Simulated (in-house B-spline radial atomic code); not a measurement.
System: the antimony ion Sb⁴⁺, configuration [Kr] 4d10 5s1 (high spin). All runs are non-relativistic, spin-polarised and spherical, computed with an in-house B-spline radial code. Hartree-Fock is the average over the configuration. Wanted, and plotted below: the eigenvalue (eV) of the 5s up orbital by 6 methods.

The deepest is Hartree-Fock (−51.71) and the shallowest PBE (−48.54), a spread of 3.17 eV. In order (eV): Hartree-Fock (−51.71), B3LYP (−49.60), LDA (VWN5) (−49.02), BP86 (−48.72), r2SCAN (−48.67), PBE (−48.54). On the whole, exact exchange removes self-interaction and deepens occupied levels.

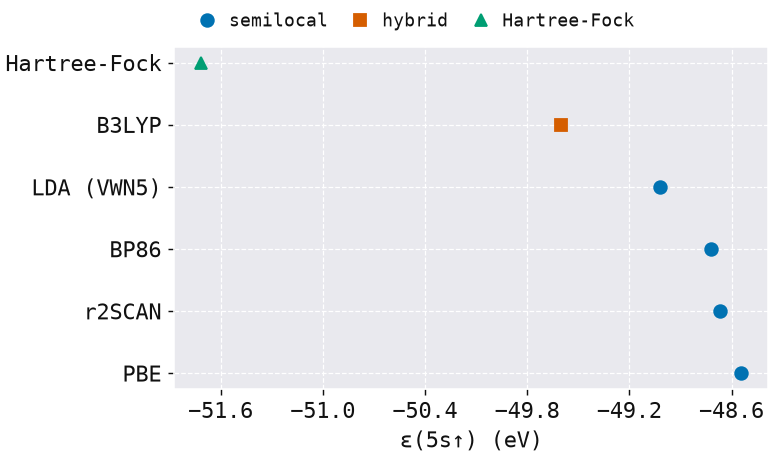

Run times: 6 timed runs behind this took 0.13 to 0.33 s of wall time each (median 0.2 s), on one thread (processor not recorded).
